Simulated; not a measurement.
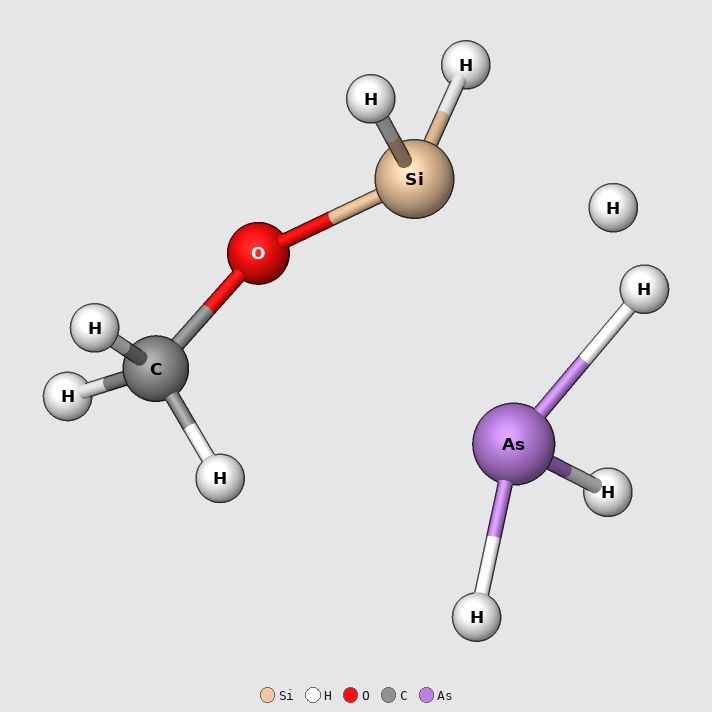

Sticks follow a distance rule. Harmonic vibrations computed with RKS PBE0-D4/def2-TZVP at a stationary point of the same level.

Question: Is this a minimum or a saddle point?

Answer: A first-order saddle point: one imaginary frequency, 1340i cm⁻¹.

Question: How many vibrational modes are there, and where do they lie?

Answer: 33 modes: 1340i, 107, 111, 141, 180, 239, 279, 379, 466, 633, 709, 758, 811, 857, 896, 920, 998, 1146, 1162, 1182, 1213, 1326, 1469, 1483, 1493, 1643, 2060, 2194, 2209, 2255, 2973, 3052, 3117 cm⁻¹.

Timing: a run of the PBE0-D4/def2-TZVP vibrational analysis behind this (13 atoms in its input) took 2.1 min of wall time on 8 threads of Arm Neoverse V1. The host was shared with other jobs. The program was a development build.
